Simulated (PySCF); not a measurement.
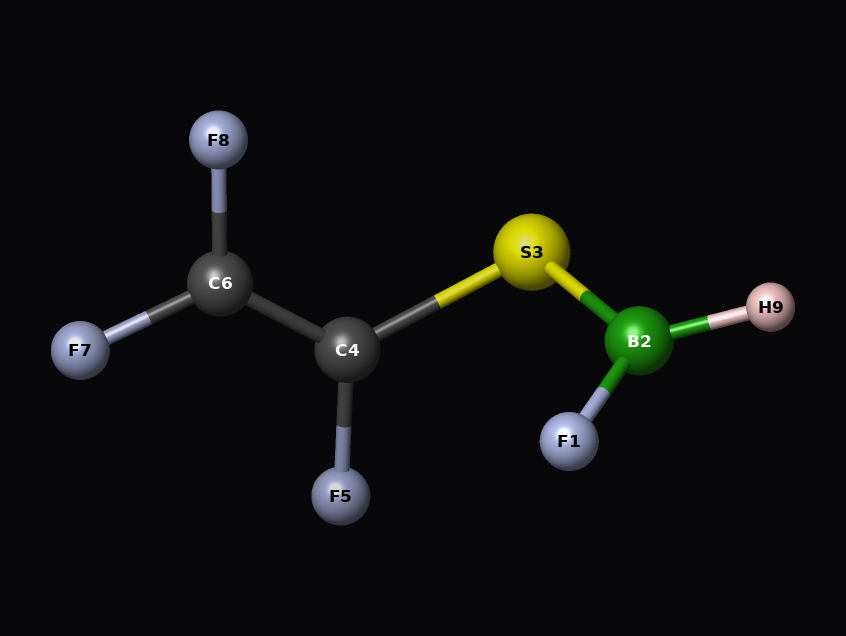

The geometry was computed by an optimisation with GFN2-xTB. No frequency run is at hand to confirm it as a minimum. Method: B3LYP/pcJ-1 indirect spin-spin coupling, non-relativistic, gas phase (PySCF 2.14.0). Isotopes: 11B, 13C, 19F, 1H, 33S.

Give the spin–spin coupling constants of these pairs, with the number of bonds between them: B2/H9, B2/S3, B2/C4, S3/F5, S3/C6, C4/F7, F5/F7.

```tsv
pair	bonds apart	J (Hz)
B2, H9	1	186.1
B2, S3	1	−10.9
B2, C4	2	−3.4
S3, F5	2	4.7
S3, C6	2	3.6
C4, F7	2	25.3
F5, F7	3	87.1
```

Density functionals are unreliable for couplings to fluorine, so those rows may be far off.

The geometry is semi-empirical. Around B such bond lengths and angles can be off by a tenth of an ångström or more and by several degrees, and values that hang on the shape move with them.

The B3LYP/pcJ-1 indirect spin-spin coupling run behind this (9 atoms in its input) took 2.2 min on one thread of Intel Xeon at 2.5 GHz, with a peak memory of 0.92 GiB. The host was shared, so the time is rough.
